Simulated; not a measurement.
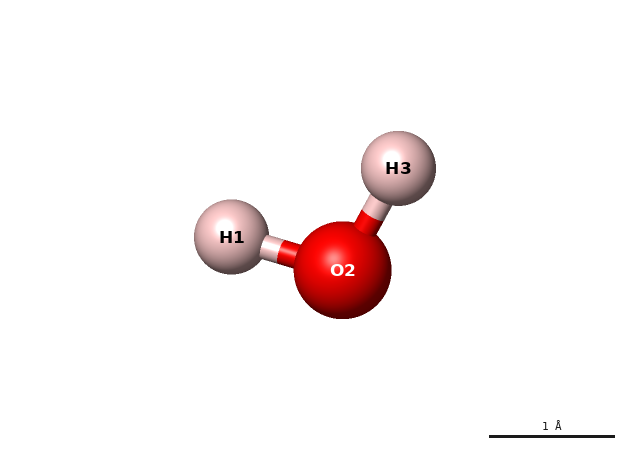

Numbered structure. Computed geometry: PBE0-D4/def2-TZVP optimisation.

Give the bond lengths.

| bond | length (Å) |
| --- | --- |
| H1–O2 | 0.960 |
| O2–H3 | 0.960 |

Cost: the PBE0-D4/def2-TZVP relaxation behind this (3 atoms in its input) took 0.75 s of wall time on 4 threads of AMD EPYC 7R13. The host was shared, so the time is rough. The program was a development build.
